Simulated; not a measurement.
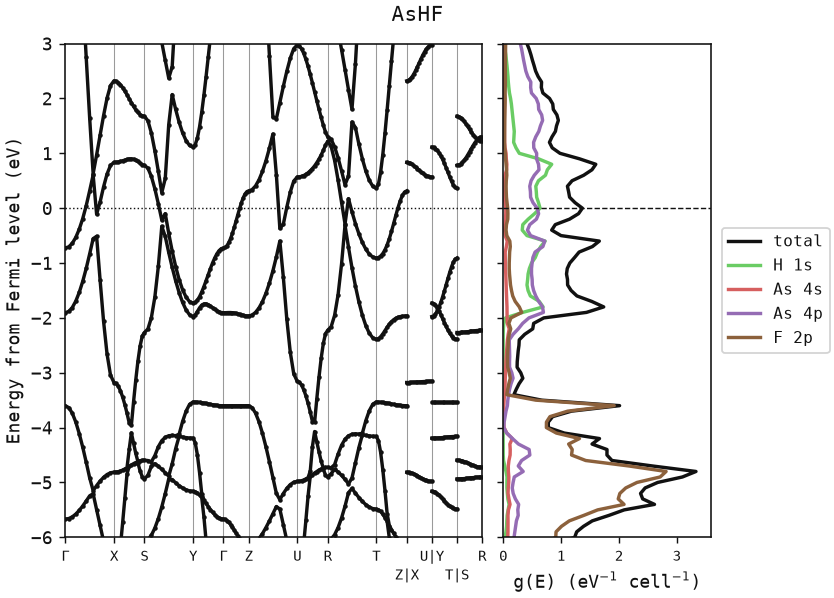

Band structure and density of states of AsHF, space group Pmmm (No. 47), 3 atoms in the cell. Level of theory: DFT PBE, scalar-relativistic, plane waves, PAW, no spin polarisation, 18×12×10 k mesh. Energies are counted from the Fermi level. The partial curves are projected on Löwdin-orthogonalised atomic shells.

A metal: 1 band crosses the Fermi level along this path. Bands cross the Fermi level on Γ–X, S–Y, Γ–Z, Z–U, R–T and T–Z, and not on X–S, Y–Γ, U–R, X–U, Y–T and S–R. The density of states at the Fermi level is about 1.2 per eV and cell (mean within 0.25 eV), or 0.41 per atom. By projected weight, the states within 0.3 eV of the Fermi level are As 4p (45 %) and H 1s (45 %).

The structure is an invented one, so it need not be a known or stable phase. The electron count is odd and the run has no spin polarisation, so a magnetic state may lie lower.

Cost: the PBE single point behind this (3 atoms in its input) took 33 s of wall time on one thread of Intel Xeon 6975P-C (Granite Rapids), with a peak memory of 0.73 GiB. The host was shared, and the program was a development build.
